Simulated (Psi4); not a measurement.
**As$_{2}$: property calculation**

The run: property calculation of As$_{2}$, SMILES [As]#[As]. Method and program: B3LYP/cc-pVDZ, RKS (Psi4 1.11).

The geometry comes from this level: GFN2-xTB.

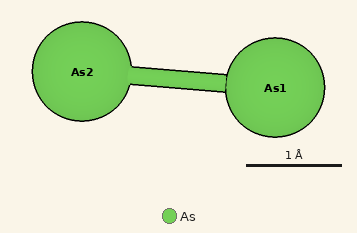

*The input geometry (ball-and-stick view, seen at a tilt; atoms are numbered from 1 in the order of the input).*

Bond lengths as drawn: As–As 2.09 Å.

Input file (run.py):
```python
import psi4

psi4.set_memory(1600000000)
psi4.set_num_threads(1)
psi4.set_output_file('psi4.out', False)

m = psi4.geometry("""
0 1
As     0.00000000     0.00000000     0.00000000
As     0.00000000     0.00000000     3.95702981
units au
symmetry c1
""")

psi4.set_options({
    'basis': 'cc-pVDZ',
    'puream': True,
    'scf_type': 'pk',
    'dft_radial_points': 99,
    'dft_spherical_points': 590,
})

e_tot, wfn = psi4.energy("b3lyp", return_wfn=True)
psi4.oeprop(wfn, "DIPOLE", "QUADRUPOLE", "MULLIKEN_CHARGES", "LOWDIN_CHARGES", title="B3LYP")
print(f'total energy {e_tot:.8f} hartree = {e_tot * 27.211386:.5f} eV')
```

Run on 1 thread of Intel Xeon @ 2.50GHz (Skylake/Cascade Lake), 16 GiB of memory available, shared host.

Launched with:
```bash
python run.py
```

What the program printed:
```
Psi4 1.11 release

   => Loading Basis Set <=

    Name: CC-PVDZ
    Role: ORBITAL
    Keyword: BASIS

         ---------------------------------------------------------
                                   SCF
                              RKS Reference
                        1 Threads,   1525 MiB Core
         ---------------------------------------------------------

  ==> Geometry <==

    Molecular point group: c1
    Full point group: D_inf_h

    Geometry (in Bohr), charge = 0, multiplicity = 1:

       Center              X                  Y                   Z               Mass
    ------------   -----------------  -----------------  -----------------  -----------------
         AS           0.000000000000     0.000000000000    -1.978514905000    74.921594570000
         AS           0.000000000000     0.000000000000     1.978514905000    74.921594570000

  Running in c1 symmetry.

  Rotational constants: A = ************  B =      0.10263  C =      0.10263 [cm^-1]
  Rotational constants: A = ************  B =   3076.80005  C =   3076.80005 [MHz]
  Nuclear repulsion =  275.206418017861722

  Charge       = 0
  Multiplicity = 1
  Electrons    = 66
  Nalpha       = 33
  Nbeta        = 33

  ==> Algorithm <==

  SCF Algorithm Type is PK.
  DIIS enabled.
  MOM disabled.
  Fractional occupation disabled.
  Guess Type is SAD.
  Energy threshold   = 1.00e-06
  Density threshold  = 1.00e-06
  Integral threshold = 1.00e-12

  ==> Primary Basis <==

  Basis Set: CC-PVDZ
    Blend: CC-PVDZ
    Number of shells: 22
    Number of basis functions: 54
    Number of Cartesian functions: 58
    Spherical Harmonics?: true
    Max angular momentum: 2

  ==> DFT Potential <==

   => LibXC <=

    Version 7.1.2

   => Composite Functional: B3LYP <=

    B3LYP Hyb-GGA Exchange-Correlation Functional

    Deriv               =              1
    GGA                 =           TRUE
    Meta                =          FALSE

    Exchange Hybrid     =           TRUE
    MP2 Hybrid          =          FALSE

   => Exchange Functionals <=

    0.0800   Slater exchange
    0.7200         Becke 88

   => Exact (HF) Exchange <=

    0.2000               HF

   => Correlation Functionals <=

    0.1900   Vosko, Wilk & Nusair (VWN5_RPA)
    0.8100   Lee, Yang & Parr

   => LibXC Density Thresholds  <==

    XC_HYB_GGA_XC_B3LYP:  1.00E-15

   => Molecular Quadrature <=

    Radial Scheme          =       TREUTLER
    Pruning Scheme         =           NONE
    Nuclear Scheme         =       TREUTLER

    Blocking Scheme        =         OCTREE
    BS radius alpha        =              1
    Pruning alpha          =              1
    Radial Points          =             99
    Spherical Points       =            590
    Total Points           =         103452
    Total Blocks           =            854
    Max Points             =            256
    Max Functions          =             54
    Weights Tolerance      =       1.00E-15

  ==> Integral Setup <==

  Using in-core PK algorithm.
   Calculation information:
      Number of atoms:                   2
      Number of AO shells:              22
      Number of primitives:            180
      Number of atomic orbitals:        58
      Number of basis functions:        54

      Integral cutoff                 1.00e-12
      Number of threads:                 1

  Performing in-core PK
  Using 2206710 doubles for integral storage.
  We computed 32120 shell quartets total.
  Whereas there are 32131 unique shell quartets.

  ==> DiskJK: Disk-Based J/K Matrices <==

    J tasked:                  Yes
    K tasked:                  Yes
    wK tasked:                  No
    Memory [MiB]:              988
    Schwarz Cutoff:          1E-12

  Cached 100.0% of DFT collocation blocks in 0.152 [GiB].

  Minimum eigenvalue in the overlap matrix is 1.1778030305E-02.
  Reciprocal condition number of the overlap matrix is 3.9245433306E-03.
    Using symmetric orthogonalization.

  ==> Pre-Iterations <==

  SCF Guess: Superposition of Atomic Densities via on-the-fly atomic UHF (no occupation information).

   -------------------------
    Irrep   Nso     Nmo
   -------------------------
     A         54      54
   -------------------------
    Total      54      54
   -------------------------

  ==> Iterations <==

                        Total Energy        Delta E     RMS |[F,P]|

   @RKS iter SAD: -4465.34825909352367   -4.46535e+03   0.00000e+00
   @RKS iter   1: -4471.09535158210110   -5.74709e+00   2.34637e-02 ADIIS/DIIS
   @RKS iter   2: -4471.49527937999210   -3.99928e-01   1.64676e-02 ADIIS/DIIS
   @RKS iter   3: -4471.78244615950916   -2.87167e-01   1.66655e-03 ADIIS/DIIS
   @RKS iter   4: -4471.78809268322948   -5.64652e-03   3.24348e-04 ADIIS/DIIS
   @RKS iter   5: -4471.78833788476459   -2.45202e-04   9.31088e-06 DIIS
   @RKS iter   6: -4471.78833809513162   -2.10367e-07   8.89749e-07 DIIS
  Energy and wave function converged.

  ==> Post-Iterations <==

   Electrons on quadrature grid:
      Ntotal   =   65.9999984318 ; deviation = -1.568e-06

    Orbital Energies [Eh]
    ---------------------

    Doubly Occupied:

       1A   -425.903184     2A   -425.903183     3A    -53.887834
       4A    -53.887833     5A    -48.176541     6A    -48.176541
       7A    -48.176540     8A    -48.176540     9A    -48.174871
      10A    -48.174866    11A     -7.023082    12A     -7.022981
      13A     -5.080211    14A     -5.080211    15A     -5.080106
      16A     -5.080106    17A     -5.077058    18A     -5.075798
      19A     -1.669642    20A     -1.664749    21A     -1.664749
      22A     -1.664369    23A     -1.664369    24A     -1.664034
      25A     -1.664034    26A     -1.658844    27A     -1.658844
      28A     -1.654842    29A     -0.664854    30A     -0.478578
      31A     -0.275985    32A     -0.261969    33A     -0.261969

    Virtual:

      34A     -0.098280    35A     -0.098280    36A      0.053673
      37A      0.233802    38A      0.322038    39A      0.332796
      40A      0.332796    41A      0.366965    42A      0.408263
      43A      0.408263    44A      0.413085    45A      0.413085
      46A      0.424962    47A      0.424962    48A      0.513440
      49A      0.531984    50A      0.531984    51A      0.727479
      52A      0.753969    53A      0.753969    54A      1.072665

    Final Occupation by Irrep:
              A
    DOCC [    33 ]
    NA   [    33 ]
    NB   [    33 ]

  @RKS Final Energy: -4471.78833809513162

   => Energetics <=

    Nuclear Repulsion Energy =            275.2064180178617221
    One-Electron Energy =               -6776.7401902563960903
    Two-Electron Energy =                2163.3334423772002992
    DFT Exchange-Correlation Energy =    -133.5880082337968986
    Empirical Dispersion Energy =           0.0000000000000000
    VV10 Nonlocal Energy =                  0.0000000000000000
    Total Energy =                      -4471.7883380951316212

Computation Completed

Properties will be evaluated at   0.000000,   0.000000,   0.000000 [a0]

Properties computed using the SCF density matrix

 Multipole Moments:

 ------------------------------------------------------------------------------------
     Multipole            Electronic (a.u.)      Nuclear  (a.u.)        Total (a.u.)
 ------------------------------------------------------------------------------------

 L = 1.  Multiply by 2.5417464519 to convert [e a0] to [Debye]
 Dipole X            :          0.0000000            0.0000000            0.0000000
 Dipole Y            :         -0.0000000            0.0000000           -0.0000000
 Dipole Z            :          0.0000000            0.0000000            0.0000000
 Magnitude           :                                                    0.0000000

 ------------------------------------------------------------------------------------

	total time  =         39 seconds =       0.65 minutes

Properties will be evaluated at   0.000000,   0.000000,   0.000000 [a0]

Properties computed using the B3LYP density matrix

 Multipole Moments:

 ------------------------------------------------------------------------------------
     Multipole            Electronic (a.u.)      Nuclear  (a.u.)        Total (a.u.)
 ------------------------------------------------------------------------------------

 L = 1.  Multiply by 2.5417464519 to convert [e a0] to [Debye]
 Dipole X            :          0.0000000            0.0000000            0.0000000
 Dipole Y            :         -0.0000000            0.0000000           -0.0000000
 Dipole Z            :          0.0000000            0.0000000            0.0000000
 Magnitude           :                                                    0.0000000

 L = 2.  Multiply by 1.3450342976 to convert [e a0^2] to [Debye ang]
 Quadrupole XX       :        -26.1184848            0.0000000          -26.1184848
 Quadrupole XY       :         -0.0000000            0.0000000           -0.0000000
 Quadrupole XZ       :          0.0000000            0.0000000            0.0000000
 Quadrupole YY       :        -26.1184848            0.0000000          -26.1184848
 Quadrupole YZ       :          0.0000000            0.0000000            0.0000000
 Quadrupole ZZ       :       -283.9146903          258.3584011          -25.5562892
 Traceless XX        :         85.9320685          -86.1194670           -0.1873985
 Traceless YY        :         85.9320685          -86.1194670           -0.1873985
 Traceless ZZ        :       -171.8641370          172.2389341            0.3747970

 ------------------------------------------------------------------------------------
  Mulliken Charges: (a.u.)
   Center  Symbol    Alpha    Beta     Spin     Total
       1    AS    16.50000 16.50000  0.00000 -0.00000
       2    AS    16.50000 16.50000  0.00000  0.00000

   Total alpha = 33.00000, Total beta = 33.00000, Total charge = -0.00000

  Lowdin Charges: (a.u.)
   Center  Symbol    Alpha    Beta     Spin     Total
       1    AS    16.50000 16.50000  0.00000 -0.00000
       2    AS    16.50000 16.50000  0.00000  0.00000

  Total alpha = 33.00000, Total beta = 33.00000, Total charge = -0.00000
```

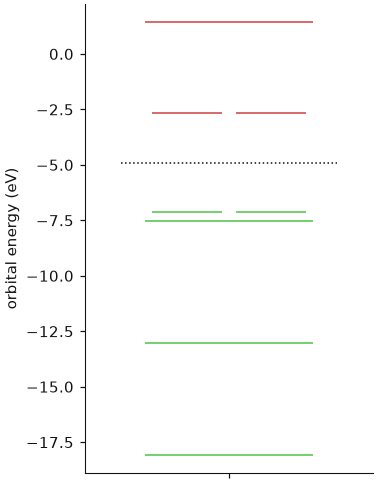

*Orbital energies near the frontier; the dotted line parts filled from empty levels, and levels within 0.02 eV of each other stand side by side.*

Highest filled −7.13 eV, lowest empty −2.67 eV, 4.46 eV apart.

Results in brief:

```csv
quantity,value
outcome,converged
total energy,−4471.788338 hartree
basis functions,54
HOMO,−7.13 eV
LUMO,−2.67 eV
dipole moment,0.00 D
wall time,41 s
peak memory,0.56 GiB
```
